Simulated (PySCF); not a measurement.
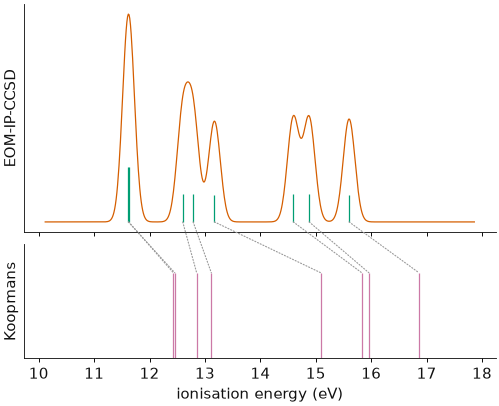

Valence photoelectron lines of C₃H₄ClN (trans 3-chloropropionitrile), SMILES N#CCCCl: vertical EOM-IP-CCSD/aug-cc-pVDZ (frozen core, PySCF, at a PBE0-D3(BJ)/def2-SVP geometry (no frequency check); 8 lines, one for each of the 8 highest orbitals, so a line of a deeper orbital can be missing among them) above, Hartree-Fock orbital energies with the sign turned below, non-relativistic; dotted lines join each line to its leading orbital. Stick heights are one-hole weights (summed over degenerate lines), not cross-sections; Gaussian width 0.25 eV.

**What is the first vertical ionisation energy, and how far is Koopmans' value off?**

11.62 eV from the HOMO−1 (with HOMO within 0.05 eV); Koopmans gives 12.45 eV, 0.84 eV too high.

**Do correlation and relaxation change the order of the lines?**

Only among lines under 0.15 eV apart or orbitals under 0.1 eV apart: the order is HOMO−1, HOMO, HOMO−2, HOMO−3, HOMO−4, HOMO−5, HOMO−6, HOMO−7.

Note: small basis, so the lines can lie some tenths of an eV too low; one conformer of a flexible molecule.

Timing: the PySCF run behind this (9 atoms in its input) took 3.1 min of wall time on one thread (processor not recorded).
